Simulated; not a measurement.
## Electronic structure of CH4ClNOSi in real space

```xyz
9

O    -0.7957    0.8899    1.4272
C    -0.1556    0.7043    0.2904
N     1.0006    0.0693    0.2805
Si    0.1997   -1.6276   -0.3957
Cl    0.3412   -1.1219   -2.4804
H    -0.2637    0.4960    2.1353
H    -0.5955    1.2378   -0.5481
H     1.5535    0.3185   -0.5353
H    -1.1961   -1.0125   -0.1909
```

Geometry: PBE0-D4/def2-TZVP.

All numbers below come from RKS PBE0-D4/def2-TZVPP.

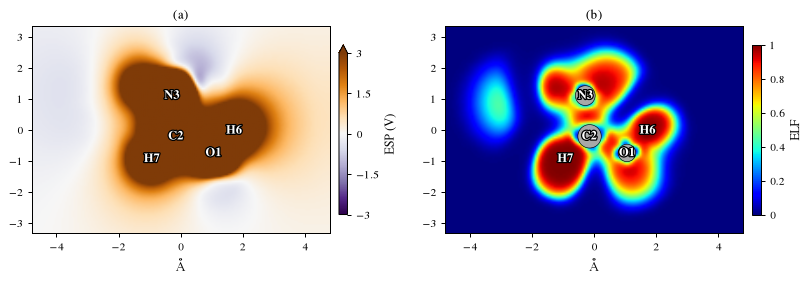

Figure 1. (a) molecular electrostatic potential; (b) electron localisation function on the plane of atoms O1, C2 and N3. Grey discs cover the atomic cores in the ELF map.

Describe what can be read from this map.

Answer.
- Atoms in the plane: O, C, N and H.
- C–O (1.32 Å): the ELF peaks at about 0.90 between the atoms (a shared but strongly polarised pair).
- C–N (1.32 Å): the ELF peaks at about 0.90 between the atoms (a covalent bond).
- O–H (0.97 Å): the ELF climbs to about 1 towards the hydrogen, as it does in any bond to H: a covalent bond by its length.
- C–H (1.09 Å): the ELF climbs to about 1 towards the hydrogen (a covalent bond by its length).
- The ELF also peaks beside O1 and N3, away from the bonds: lone-pair regions.
- In this plane, outside the dense part of the molecule, the potential is most negative (−1.2 V) near N3.

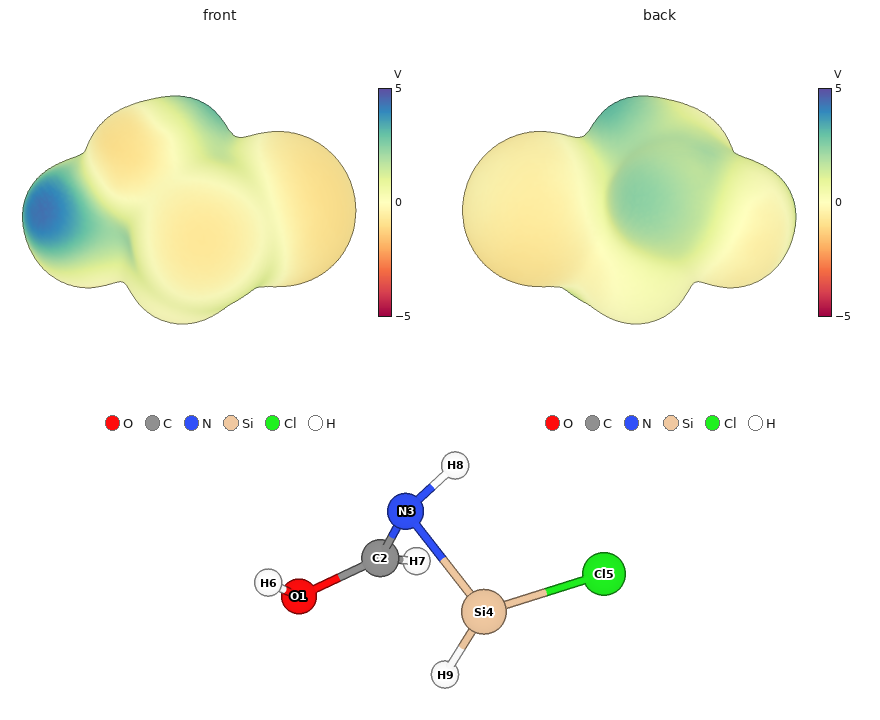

Figure 2. The electrostatic potential painted on the density surface at 0.004 e/bohr³, seen from the front and from behind; red is negative and blue positive. The bare structure is drawn below in the same view.

Which sites attract a positive test charge, and which a negative one?

Answer. A positive charge is drawn to the negative regions and a negative charge to the positive ones. The most negative region (about −0.9 V, or −21 kcal/mol for a unit charge) lies over N3 and Cl5, the most positive (about +4.2 V, or +97 kcal/mol for a unit charge) over H6.

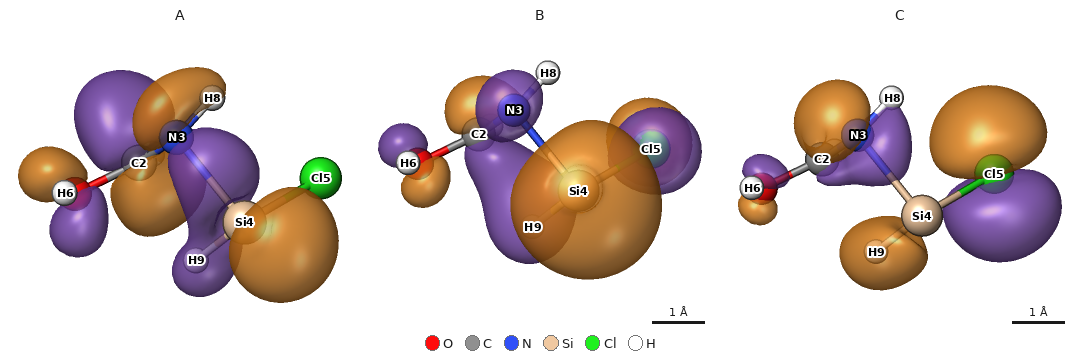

Figure 3. Three frontier orbitals at ±0.1 Å⁻³ᐟ² (orange and purple are the two phases), in no order.

Order the three orbitals by energy and name them.

Answer. C is the HOMO−1 (−8.47 eV). It lies mainly on Cl5 (about 65 %), N3 (about 15 %) and Si4 (about 10 %). B is the HOMO (−6.27 eV). Its weight (Hirshfeld) is mainly on Si4 (about 60 %), Cl5 (about 15 %), H9 (about 10 %) and C2 (about 5 %). A is the LUMO (−1.56 eV). Its weight (Hirshfeld) is mainly on C2 (about 40 %), Si4 (about 25 %), O1 (about 10 %) and N3 (about 10 %).

What is the HOMO–LUMO gap?

Answer. 4.71 eV between the orbital energies.

Cost: a run of the PBE0-D4/def2-TZVPP single point behind this (9 atoms in its input) needed 2.7 s on 4 threads of Arm Neoverse V1. Launch command: `dft run in.yaml --threads 4 --pin off --events-out ev --progress --plain --max-ram 10444MiB`. The host was shared, so the time is rough. The program was a development build.
